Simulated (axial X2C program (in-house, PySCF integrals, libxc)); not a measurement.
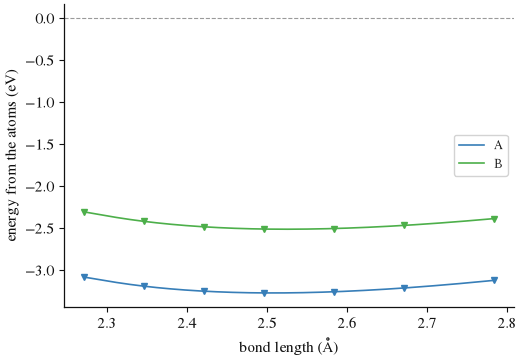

Energy from the atoms of AtLi without and with spin-orbit coupling, each for the lowest determinant of its search; each curve counts from its own atoms. Two-component run: Diatomic molecule, all-electron two-component X2C with atomic mean field, collinear spin, one determinant with the occupation by ω held, energies from the lowest atomic determinants, closed shells restricted. Computed with an in-house axial X2C program; basis dyall-cv3z; with the Gaunt term; method CCSD; correlated electrons 8; virtual cutoff 25 Eh; natural virtual spinors 80; Ω = 0. The other run uses one-electron spin-free X2C with complex orbitals, without the two-electron relativistic terms, so the difference isn't spin-orbit coupling alone; closed shells. Splines pass through the computed points, which are marked.

The curves are spin-free and two-component. Which is which?

A: spin-free (−3.09 eV at 2.27 Å); B: two-component (−2.31 eV at 2.27 Å).

Run times: of two timed runs behind this (inputs of 2 atoms), the shorter took 15 s of wall time and the longer 20 s, on one thread of Arm Neoverse N1. The hosts were shared with other jobs.
